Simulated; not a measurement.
# Layer-resolved density of states of Mg/Re(0001)

The density of states of Mg/Re(0001), projected onto the atoms of each layer (PBE, 6 × 6 k-points in the plane). Symbols along the top name the layers, the dashed line is the Fermi level. The brightest or darkest 1 % of values share one colour.

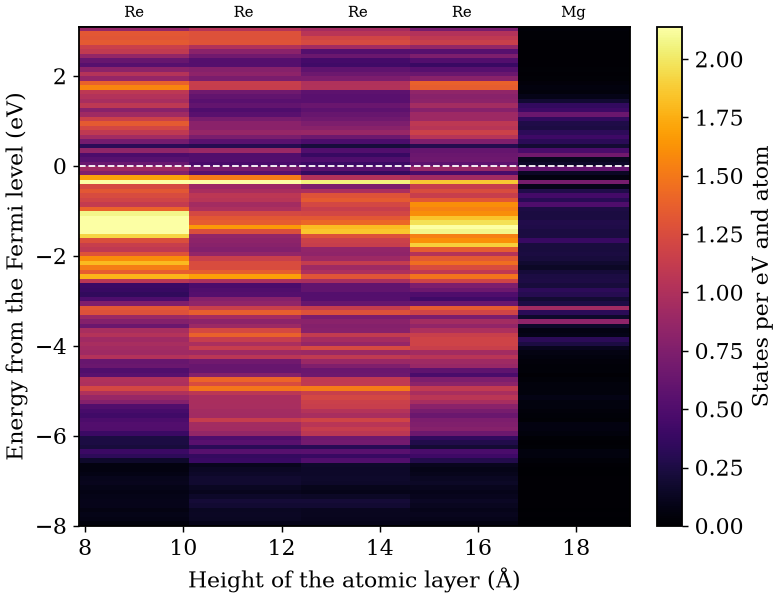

Within 1 eV of the Fermi level the Re layer at 9.0 Å has the most states, 1.07 per eV and atom, and the Mg layer at 17.9 Å (one atom a cell, where full layers have four) the fewest, 0.33. There is one Mg atom to 26.4 Å² of surface. Mg sits on the upper face alone, in fcc hollows; whether it would rather sit elsewhere isn't told here. The lower face is bare. Only some of the empty bands were computed, so the map stops below the last of them and may lack states near its top. Spin–orbit coupling is left out.

The run (relaxation of atoms and DOS, PBE, MgRe16, 17 atoms, k-mesh 6×6×1, cutoff 420 eV) took 2.9 min on 4 threads of Arm Neoverse V2, shared host.
